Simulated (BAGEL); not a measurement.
**FCI/STO-3G (density fitting with qzvpp-jkfit) run of [CF3]− (SMILES F[C-](F)F)**

Aim: the vertical ionisation energy of [CF3]− at FCI/STO-3G (density fitting with qzvpp-jkfit), from 2 runs. 

The results are computed with BAGEL 1.2.2.

**1. Starting point**

[CF3]− has 4 atoms, charge -1, and is taken as a singlet. As SMILES, `F[C-](F)F`. Geometry: relaxed at PBE0-D4/def2-TZVPD.

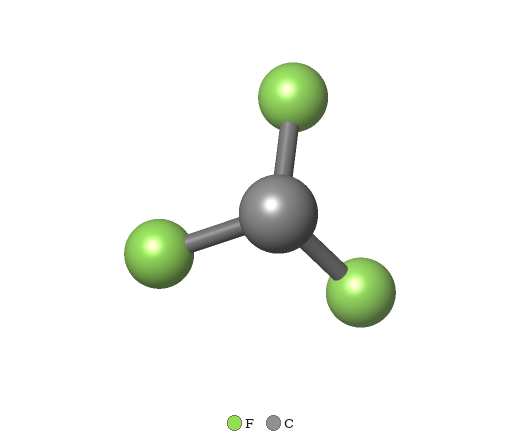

The structure, seen from a chosen angle (fluorine green, carbon grey).

**2. The energy at FCI/STO-3G (density fitting with qzvpp-jkfit)**

File fci.json:

```json
{ "bagel" : [

{
  "title" : "molecule",
  "basis" : "sto-3g",
  "df_basis" : "qzvpp-jkfit",
  "angstrom" : "true",
  "geometry" : [
    { "atom" : "F", "xyz" : [   -1.222100,    0.038800,    0.331900 ] },
    { "atom" : "C", "xyz" : [   -0.066700,   -0.100500,   -0.481500 ] },
    { "atom" : "F", "xyz" : [    0.670200,   -1.034400,    0.293700 ] },
    { "atom" : "F", "xyz" : [    0.618700,    1.096100,   -0.144200 ] }
  ]
},
{
  "title" : "hf",
  "charge" : -1
},
{
  "title" : "fci",
  "nstate" : 1,
  "charge" : -1,
  "ncore" : 4
}

]}
```

On the command line:

```bash
$ BAGEL_NUM_THREADS=1 BAGEL fci.json > fci.out
```

Log:

```text
* using 1 threads per process

  ===============================================================
  ===============================================================

  *** Geometry ***

  { "atom" : "F", "xyz" : [     -2.309434,      0.073321,      0.627200 ] },
  { "atom" : "C", "xyz" : [     -0.126045,     -0.189917,     -0.909903 ] },
  { "atom" : "F", "xyz" : [      1.266494,     -1.954733,      0.555013 ] },
  { "atom" : "F", "xyz" : [      1.169174,      2.071329,     -0.272499 ] },

  Number of auxiliary basis functions:      306

  Since a DF basis is specified, we compute 2- and 3-index integrals:
    o Being stored without compression. Storage requirement is 0.001 GB

  Number of basis functions:       20
  Number of electrons      :       33

    * METHOD: MOLECULE                             0.05

  *** RHF ***

  === Nuclear Repulsion ===
   119.4832275984

      * DIIS with orbital gradients will be used.

  === RHF iteration (sto-3g) ===
      0       -331.21717447          0.02733099           0.00
      1       -331.30964809          0.00643614           0.00
      2       -331.31540825          0.00177192           0.00
      3       -331.31662576          0.00012834           0.00
      4       -331.31663086          0.00002821           0.00
      5       -331.31663114          0.00000532           0.00
      6       -331.31663114          0.00000115           0.00
      7       -331.31663114          0.00000021           0.00
      8       -331.31663114          0.00000004           0.00
      9       -331.31663114          0.00000001           0.00
     10       -331.31663114          0.00000000           0.00
    * SCF iteration converged.

    * Permanent dipole moment:
           (   -0.066699,    -0.100606,    -0.480359) a.u.

    * METHOD: HF                                   0.06

  ---------------------------
        FCI calculation
  ---------------------------

  Performs exactly the same way as Knowles & Handy 1984 CPL

  o alpha-beta strings
      length:          1120
  o size of the space
      determinant space:  313600
      spin-adapted space: 95200

  o single displacement lists (alpha)
      length:         29120
  o single displacement lists (beta)
      length:         29120

     guess   0:   closed 1111111111111...     open ................

  === FCI iteration ===

      0  0      -331.31663114     7.70e-04      0.79
      1  0      -331.40587103     3.14e-04      0.77
      2  0      -331.41558714     1.36e-04      0.78
      3  0      -331.41706824     6.11e-05      0.78
      4  0      -331.41732222     2.61e-05      0.80
      5  0      -331.41736435     1.14e-05      0.77
      6  0      -331.41737276     4.99e-06      0.80
      7  0      -331.41737438     1.84e-06      0.79
      8  0      -331.41737465     6.73e-07      0.79
      9  0      -331.41737469     2.88e-07      0.79
     10  0      -331.41737469     1.07e-07      0.79
     11  0      -331.41737469     4.09e-08      0.81
     12  0      -331.41737469     1.45e-08      0.82
     13  0      -331.41737469     6.47e-09      0.79
     14  0      -331.41737469     2.83e-09      0.78
     15  0      -331.41737469     9.74e-10      0.78
     16  0      -331.41737469     3.37e-10      0.77
     17  0      -331.41737469     1.27e-10      0.77
     18  0 *    -331.41737469     4.81e-11      0.73

     * ci vector, state   0, <S^2> = -0.0000
       2222222222222...     0.9683775118
       222222222222.2..    -0.0590369168
       222222222222..2.    -0.0590173533

    * METHOD: FCI                                 15.07

  ===============================================================
```

It took 15 s on 1 thread of Arm Neoverse V2, shared host; peak memory 0.78 GiB.

**3. Doublet neutral CF3 at the same level**

File calc.json:

```json
{ "bagel" : [

{
  "title" : "molecule",
  "basis" : "sto-3g",
  "df_basis" : "qzvpp-jkfit",
  "angstrom" : true,
  "geometry" : [
    { "atom" : "F", "xyz" : [   -1.222100,    0.038800,    0.331900 ] },
    { "atom" : "C", "xyz" : [   -0.066700,   -0.100500,   -0.481500 ] },
    { "atom" : "F", "xyz" : [    0.670200,   -1.034400,    0.293700 ] },
    { "atom" : "F", "xyz" : [    0.618700,    1.096100,   -0.144200 ] }
  ]
},
{ "title" : "hf", "charge" : 1 },
{ "title" : "fci", "nstate" : 1, "ncore" : 4, "nspin" : 1 }

]}
```

On the command line:

```bash
$ BAGEL_NUM_THREADS=1 BAGEL calc.json > calc.out
```

Log:

```text
* using 1 threads per process

  ===============================================================
  ===============================================================

  *** Geometry ***

  { "atom" : "F", "xyz" : [     -2.309434,      0.073321,      0.627200 ] },
  { "atom" : "C", "xyz" : [     -0.126045,     -0.189917,     -0.909903 ] },
  { "atom" : "F", "xyz" : [      1.266494,     -1.954733,      0.555013 ] },
  { "atom" : "F", "xyz" : [      1.169174,      2.071329,     -0.272499 ] },

  Number of auxiliary basis functions:      306

  Since a DF basis is specified, we compute 2- and 3-index integrals:
    o Being stored without compression. Storage requirement is 0.001 GB

  Number of basis functions:       20
  Number of electrons      :       33

    * METHOD: MOLECULE                             0.05

  *** RHF ***

  === Nuclear Repulsion ===
   119.4832275984

      * DIIS with orbital gradients will be used.

  === RHF iteration (sto-3g) ===
      0       -330.71942273          0.05715277           0.00
      1       -330.90828946          0.04597191           0.00
      2       -331.06670303          0.00338511           0.00
      3       -331.06987781          0.00106251           0.00
      4       -331.07015783          0.00041225           0.00
      5       -331.07020232          0.00009155           0.00
      6       -331.07020543          0.00002139           0.00
      7       -331.07020558          0.00000671           0.00
      8       -331.07020559          0.00000259           0.00
      9       -331.07020559          0.00000022           0.00
     10       -331.07020559          0.00000008           0.00
     11       -331.07020559          0.00000003           0.00
     12       -331.07020559          0.00000001           0.00
     13       -331.07020559          0.00000001           0.00
    * SCF iteration converged.

    * Permanent dipole moment:
           (    0.116160,     0.174964,     0.838289) a.u.

    * METHOD: HF                                   0.07

  ---------------------------
        FCI calculation
  ---------------------------

  Performs exactly the same way as Knowles & Handy 1984 CPL

  o alpha-beta strings
      length:          2380
  o size of the space
      determinant space:  1019200
      spin-adapted space: 495040

  o single displacement lists (alpha)
      length:         29120
  o single displacement lists (beta)
      length:        109200

     guess   0:   closed 111111111111....     open ............1...

  === FCI iteration ===

      0  0      -331.40985764     5.47e-04      2.46
      1  0      -331.54137358     2.96e-04      2.48
      2  0      -331.57525892     1.48e-04      2.50
      3  0      -331.58115539     8.00e-05      2.50
      4  0      -331.58284789     4.34e-05      2.45
      5  0      -331.58331852     2.39e-05      2.45
      6  0      -331.58345448     1.32e-05      2.47
      7  0      -331.58349979     6.80e-06      2.46
      8  0      -331.58351118     3.59e-06      2.51
      9  0      -331.58351425     2.13e-06      2.55
     10  0      -331.58351523     1.19e-06      2.51
     11  0      -331.58351555     6.38e-07      2.62
     12  0      -331.58351564     3.59e-07      2.59
     13  0      -331.58351567     1.80e-07      2.66
     14  0      -331.58351568     9.38e-08      2.65
     15  0      -331.58351568     5.45e-08      2.65
     16  0      -331.58351568     2.78e-08      2.67
     17  0      -331.58351568     1.36e-08      2.64
     18  0      -331.58351568     6.31e-09      2.69
     19  0      -331.58351568     3.16e-09      2.69
    ** throwing out 1 trial vectors **
     20  0      -331.58351568     1.67e-09      2.68
    ** throwing out 1 trial vectors **
     21  0      -331.58351568     8.86e-10      2.69
    ** throwing out 1 trial vectors **
     22  0      -331.58351568     5.48e-10      2.68
    ** throwing out 1 trial vectors **
     23  0      -331.58351568     3.70e-10      2.73
    ** throwing out 1 trial vectors **
     24  0      -331.58351568     2.42e-10      2.70
    ** throwing out 1 trial vectors **
     25  0      -331.58351568     1.54e-10      2.73
    ** throwing out 1 trial vectors **
     26  0 *    -331.58351568     9.02e-11      2.54

     * ci vector, state   0, <S^2> = 0.7500
       222222222222a...    -0.9397957177
       222a222222222...     0.0736751908
       22222222b222a.a.    -0.0638698419
       222222222b22aa..     0.0637923142

    * METHOD: FCI                                 70.59

  ===============================================================
```

Wall time 71 s (1 thread of Arm Neoverse V2, shared host); peak memory 2.5 GiB.

**4. What came out**

Level: FCI/STO-3G (density fitting with qzvpp-jkfit), 4 core orbitals frozen.

| quantity | value |
| --- | --- |
| singlet [CF3]−: total energy | -331.41737 Eh |
| doublet neutral CF3: total energy | -331.58352 Eh |
| vertical detachment energy (to the doublet neutral) | -4.521 eV |

**Reading.** The species is unbound against losing an electron at this level, by 4.52 eV (−104 kcal/mol); missing correlation or diffuse functions can give that sign where the real anion is bound. In a minimal basis such a difference can be off by several eV, whatever the method.
